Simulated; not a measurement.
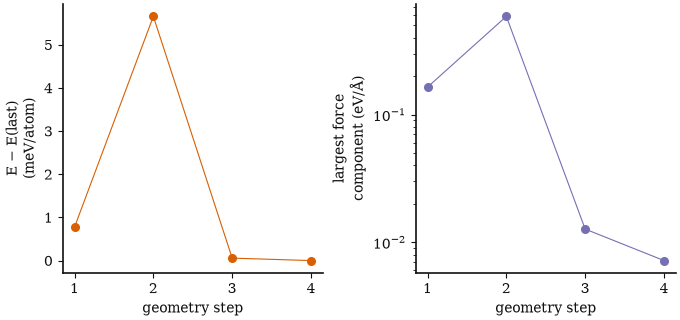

History of a geometry optimisation. The volume is held, while cell shape and atoms may move. A closing SCF on a freshly chosen basis isn't drawn.

Pa2O (P-3m1, 3 atoms in the cell; volume × 0.980); the program, DFT PBEsol, scalar-relativistic, plane waves, PAW; cutoff 420 eV, 12×12×6 k-mesh, Gaussian smearing of 0.05 eV, collinear spins.

> How did the optimisation end?

The optimisation met its thresholds at geometry 4, counting the start as the first. The energy fell by about 0.77 meV/atom from the first step to the last. Step 2 went uphill and was rejected by the line search. The largest force component goes from about 0.16 eV/Å at the start to 7 × 10⁻³ eV/Å at the end, with a peak of 0.59 eV/Å at step 2.

The PBEsol fixed-volume relaxation behind this (3 atoms in its input) needed 22 s on 4 threads (processor not recorded). The program was a development build.
